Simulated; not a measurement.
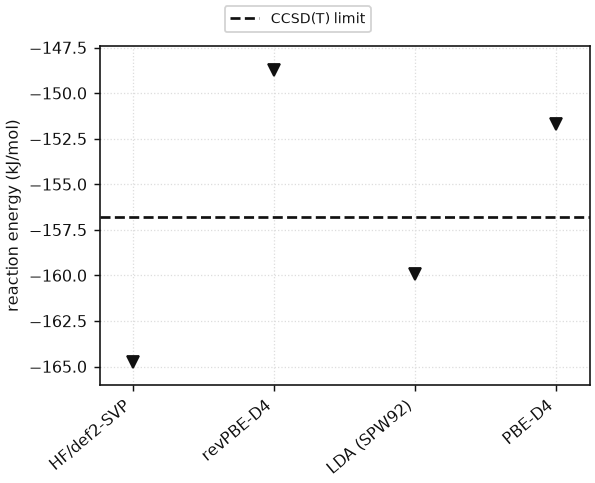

Electronic reaction energy of CH₂BF₃ (BC(F)(F)F) + CH₃FO (OCF) → CH₄BFO (BOCF) + CHF₃ (FC(F)F) (SMILES in brackets) at several levels (functionals in def2-TZVPP unless a basis is named), isolated molecules at PBE0-D4 triple-zeta geometries, minima by their frequencies, no zero-point or thermal terms. The line is frozen-core CCSD(T) at the basis limit (MP2 extrapolated from triple and quadruple zeta, plus CCSD(T) less MP2 in a smaller set). The distance of HF/def2-SVP to the limit includes basis error.

What range do the values span, the line included?

From −164.7 kJ/mol (HF/def2-SVP) to −148.7 kJ/mol (revPBE-D4).

What do zero-point energy and temperature add?

Zero-point change 7.5 kJ/mol; at 298.15 K and 1 bar the CCSD(T) limit plus thermal terms gives an enthalpy of reaction of −151.1 and a free energy of −147.0 kJ/mol (harmonic PBE0-D4 modes, ideal gas).

Known limits of this run: one conformer of each flexible molecule.
